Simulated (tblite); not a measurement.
# C6H8N2S: the cost of one run

Programs: tblite 0.8.0 and PySCF 2.14.0, with density-fitted response routines of our own. Each step states its level of theory. These are calculated values for one molecule in the gas phase, unless marked as measured. Atoms count from 0, in the outputs and in this text.

## 1. Starting geometry

17 atoms, charge 0, multiplicity 1; geometry from: force field or distance geometry start.

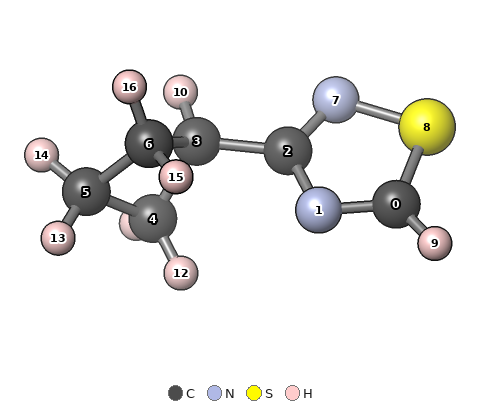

The starting geometry (carbon dark grey, nitrogen light blue, sulfur yellow, hydrogen pink), atoms numbered.

## 2. Optimising the geometry with GFN2-xTB

What the job is given:

```
{"job": {"kind": "relax", "xc": "GFN2-xTB", "basis": "xTB"}, "charge": 0, "multiplicity": 1}
C      3.099000    -0.242700     0.492200
N      1.786500    -0.280300     0.681700
C      1.170700     0.183900    -0.454700
C     -0.399800     0.267900    -0.548100
C     -1.142600    -1.034300    -0.114400
C     -2.201400    -0.122200     0.538000
C     -1.089400     0.950500     0.660000
N      1.911000     0.585300    -1.493100
S      3.504900     0.360800    -1.054800
H      3.816900    -0.551000     1.231000
H     -0.750100     0.650600    -1.506600
H     -1.512700    -1.656900    -0.941500
H     -0.613300    -1.669400     0.602600
H     -2.610900    -0.485100     1.479800
H     -3.018300     0.174100    -0.127200
H     -0.544200     0.899200     1.623900
H     -1.413600     1.981600     0.501000
```

On the command line:

```bash
$ OMP_NUM_THREADS=1 python probes_run.py task.json out
```

This one command runs all jobs of the session in turn.

Q: Estimate the wall time and peak memory of this first job on 1 thread of Intel Xeon at 2.50GHz, shared host.

About 1 s, with a peak of 0.18 GiB.
